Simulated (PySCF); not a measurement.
**C2H5NOSi (SiH2Me(NCO)): density, localisation and related maps**

The calculation's input:

```
{"job": {"kind": "nmr", "xc": "PBE0", "basis": "pcSseg-1"}, "charge": 0, "multiplicity": 1}
Si     0.701967     0.019132     0.441552
H      0.751978     0.025377     1.932937
H      2.090638    -0.081604    -0.095754
C     -0.163098     1.540460    -0.206447
H      0.367603     2.449722     0.117910
H     -1.195389     1.590572     0.171880
H     -0.197266     1.534018    -1.306358
N     -0.159995    -1.395784    -0.051329
C     -0.747366    -2.393088    -0.351855
O     -1.324412    -3.365556    -0.648116
```

Launched as:

```sh
OMP_NUM_THREADS=1 python probes_run.py task.json out
```

Geometry: PBE0-D3(BJ)/def2-SVP.

Theory: PBE0/pcSseg-1, SCF density, gas phase, non-relativistic (PySCF).

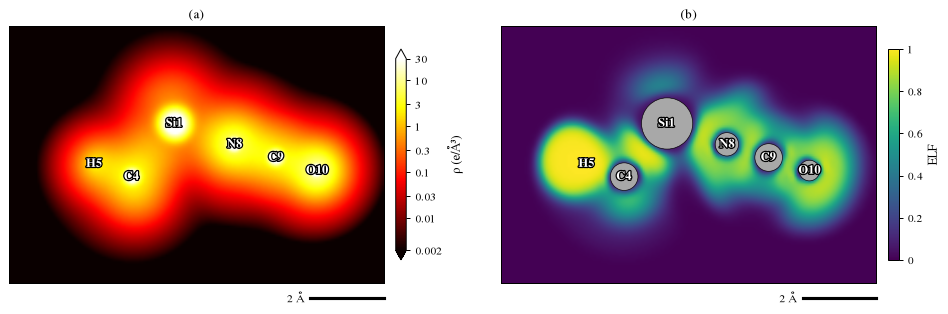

Figure 1. (a) electron density; (b) ELF on the plane of atoms C4, Si1 and N8. Grey discs cover the atomic cores in the ELF map.

Read the bonding off the picture.

Answer.
- The plane passes through Si, C, H, N and O nuclei.
- C–O (1.17 Å): ρ is about 3.5 e/Å³ halfway; the ELF peaks at about 0.85 between the atoms; a multiple bond.
- C–N (1.20 Å): ρ at the midpoint is about 3 e/Å³; the ELF peaks at about 0.85 between the atoms (a short, multiple covalent bond).
- Si–N (1.73 Å): ρ is about 0.97 e/Å³ halfway; the ELF peaks at about 0.90 between the atoms (a polar covalent bond).
- C–Si (1.87 Å): ρ at the midpoint is about 0.97 e/Å³; the ELF peaks at about 0.95 between the atoms, as expected for a covalent bond.
- C–H (1.10 Å): ρ is about 1.9 e/Å³ halfway; the ELF climbs to about 1 towards the hydrogen, as it does in any bond to H; an ordinary covalent bond to hydrogen.
- The ELF also peaks beside O10, away from the bonds: lone-pair regions.

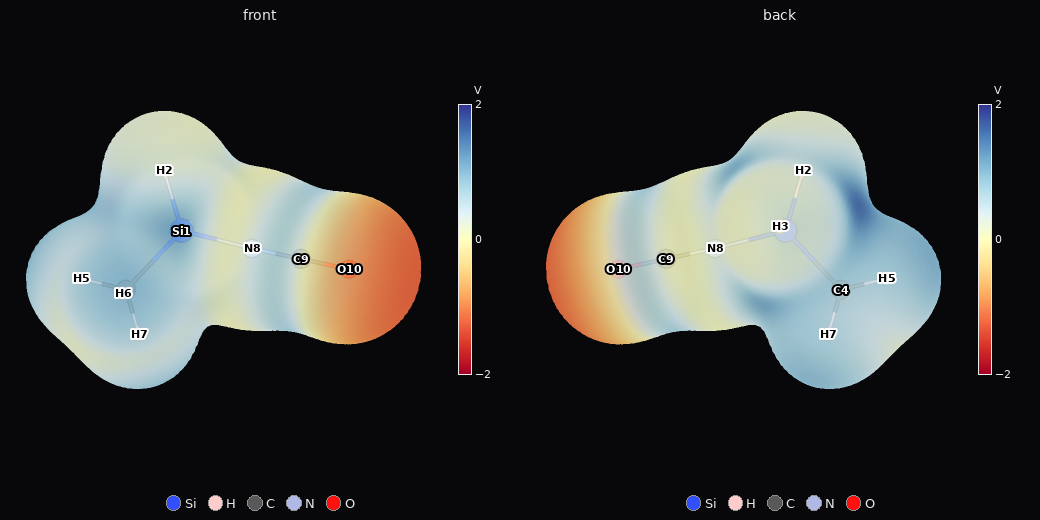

Figure 2. The electrostatic potential painted on the density surface at 0.002 e/bohr³, seen from the front and from behind; red is negative and blue positive.

Where is the surface potential most negative and most positive?

Answer. The most negative region (about −1.2 V) lies over O10, the most positive (about +1.6 V) over Si1. O10 is a likely acceptor of a hydrogen bond.

What dipole moment does the calculation give?

Answer. Its dipole moment is 2.74 D.

Cost: the PBE0/pcSseg-1 NMR shielding run behind this (10 atoms in its input) needed 11 s on one thread of Arm Neoverse V2, with a peak memory of 0.6 GiB. The host was shared with other jobs, which can slow a run.
